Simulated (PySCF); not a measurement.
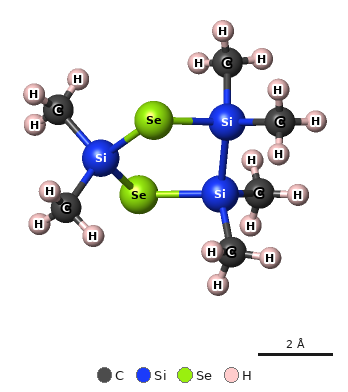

This is the input geometry for a relaxation of C₆H₁₈Se₂Si₃. A ball-and-stick model, seen face on.

The start comes from GFN2-xTB. Its atoms were then displaced at random by about 0.01 Å.

Method: PBE0-D3(BJ)/def2-SVP geometry optimisation, gas phase (PySCF 2.14.0, density-fitted response routines).

```xyz
29

C     3.3588   -0.6385   -1.4820
Si    2.2720   -0.3702    0.0706
C     3.2714   -0.4640    1.6704
Se    1.3678    1.7632   -0.0919
Si   -0.9111    1.2560    0.3878
C    -1.9443    2.6109   -0.4732
C    -1.0990    1.3888    2.2945
Si   -1.2141   -0.9113   -0.4622
C    -1.3426   -0.9807   -2.3444
C    -2.6851   -1.8636    0.3413
Se    0.6960   -2.0884    0.1827
H     4.0629    0.1949   -1.5801
H     2.6918   -0.6158   -2.3884
H     3.8602   -1.5508   -1.4277
H     2.6861   -0.1817    2.5358
H     4.1492    0.2146    1.6366
H     3.6457   -1.4640    1.8409
H    -1.6681    3.5988   -0.1110
H    -1.7909    2.5795   -1.5429
H    -3.0233    2.4735   -0.2702
H    -0.7503    2.3439    2.6505
H    -2.1429    1.2834    2.5773
H    -0.5463    0.6143    2.7743
H    -2.3041   -0.6123   -2.7205
H    -1.2045   -2.0159   -2.7221
H    -0.5722   -0.3657   -2.8180
H    -3.6345   -1.4327    0.0671
H    -2.6049   -1.8486    1.4257
H    -2.6835   -2.9038    0.0000
```

Q: What does the optimiser find from here?

A: Over 12 geometry steps the energy falls by 33.8 kJ/mol. H26 moves most after the best rigid fit: 0.48 Å. Largest moves by element: H 0.48 Å, Se 0.47 Å, C 0.33 Å, Si 0.12 Å. Near-neighbour distances that change, for instance: Se4–Si5 2.384 → 2.305 Å, C1–H14 1.042 → 1.101 Å, Si8–C10 1.928 → 1.881 Å, Si5–C7 1.920 → 1.878 Å. Bond angles that change, for instance: Si5–Si8–Se11 105.1° → 99.8°, Se4–Si5–C7 106.2° → 110.8°, Se4–Si5–Si8 104.3° → 100.8°. Cost: 22 min on 1 thread of Arm Neoverse V1 (shared host).

The structure at the end:

```xyz
29

C     3.0799   -0.8158   -1.4582
Si    2.1633   -0.3486    0.1088
C     3.3473   -0.2799    1.5593
Se    1.2281    1.7287   -0.2428
Si   -0.9270    1.2673    0.4315
C    -2.0057    2.5983   -0.3485
C    -1.0607    1.3011    2.3048
Si   -1.1963   -0.8970   -0.4091
C    -1.0265   -0.9384   -2.2805
C    -2.7383   -1.8160    0.1541
Se    0.5837   -1.9426    0.6179
H     3.8290   -0.0477   -1.7096
H     2.3861   -0.9162   -2.3050
H     3.5981   -1.7770   -1.3167
H     2.8258    0.0423    2.4718
H     4.1591    0.4346    1.3496
H     3.7925   -1.2718    1.7380
H    -1.7163    3.5969    0.0149
H    -1.9113    2.5908   -1.4445
H    -3.0629    2.4328   -0.0859
H    -0.7262    2.2726    2.7004
H    -2.1016    1.1303    2.6249
H    -0.4295    0.5103    2.7372
H    -1.9158   -0.4942   -2.7568
H    -0.9156   -1.9731   -2.6397
H    -0.1445   -0.3591   -2.5924
H    -3.6374   -1.3434   -0.2727
H    -2.8253   -1.8062    1.2507
H    -2.7116   -2.8649   -0.1805
```

After the run, drawn alike:

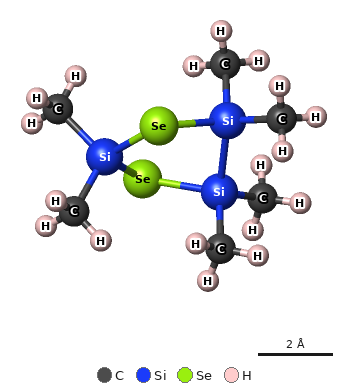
